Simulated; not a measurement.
The compound is MnTlF3 (cubic perovskite) (Pm-3m).

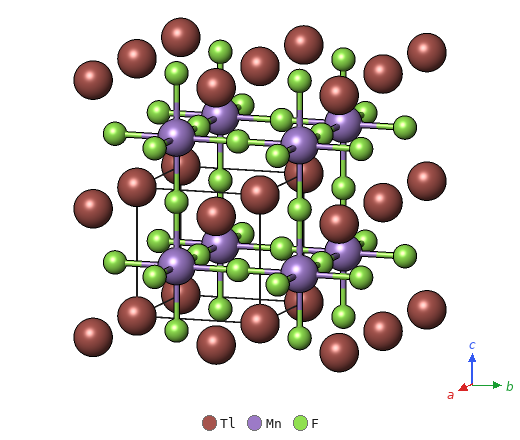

The structure (thallium brown, manganese light purple, fluorine green). 2×2×2 cells are drawn. Some periodic images of atoms are drawn too.

The structure was built from a prototype and need not be the compound's stable phase.

The structure is cubic, space group Pm-3m (No. 221). Conventional cell: a = 3.950 Å, b = 3.950 Å, c = 3.950 Å, α = 90.00°, β = 90.00°, γ = 90.00°. Nearest to Tl lie 12 F at 2.79 Å. Nearest to Mn lie 6 F at 1.97 Å. Nearest to F lie 2 Mn at 1.97 Å. Farther neighbours and most contacts between anions are not listed.

```
Tl Mn F
1.0
     0.00000   -3.94995    0.00000
     0.00000    0.00000    3.94995
    -3.94995    0.00000    0.00000
Tl Mn F
1 1 3
Direct
  0.00000 0.00000 0.00000
  0.50000 0.50000 0.50000
  0.50000 0.50000 0.00000
  0.50000 0.00000 0.50000
  0.00000 0.50000 0.50000
```

The structure was relaxed with LDA. The structure type comes from a generator and need not be one that this composition takes. The structure was generated from a model, not taken from a measurement. The runs that relaxed it are not among those shown. The program's search for lower electronic states was switched off, so nothing shows that the state found is the lowest. Spin-orbit coupling is left out unless a run names it. PAW set soft_2, made with PBE.

A constrained-RPA run (non-magnetic LDA; Mn d, bands v3 to c2, 4×4×4 mesh, medium accuracy) builds 5 functions on bands 3.1 eV wide, with 5.0 electrons in the window. The bare on-site interaction is 19.5 eV and the bare J 0.65 eV.

Q: What U and J survive the screening?

On the Mn d shell, U = 5.58 eV (29 % of the bare value), U′ = 4.52 eV, J = 0.52 eV.

The parent state is non-magnetic and the interaction static (zero frequency); U depends on the window and the orbitals, so it belongs to this model alone. Spin-orbit coupling, which is strong for atoms this heavy, is left out.

The run (SCF and constrained RPA, LDA, MnTlF3, 5 atoms, k-mesh 6×6×6, cutoff 420 eV, screening k-mesh 4×4×4) took 63 s on 4 threads of Intel Xeon Platinum 8259CL at 2.50GHz (Skylake/Cascade Lake), shared host.

[Paths, hosts, dates, memory and timing lines, banners, echoed tables and standing remarks are left out of the program output.]

[Logs are printed without paths, hosts, clocks, repeated set-up lines and the standing remarks that a program may print on its own settings, such as how far it seeks lower states.]

[Runs of the session that timed out or met a known fault of the program may be left out.]

[Hosts, paths, dates, database ids (printed as entryN), source tags and the programs' standing remarks are cut or masked in the printed files.]
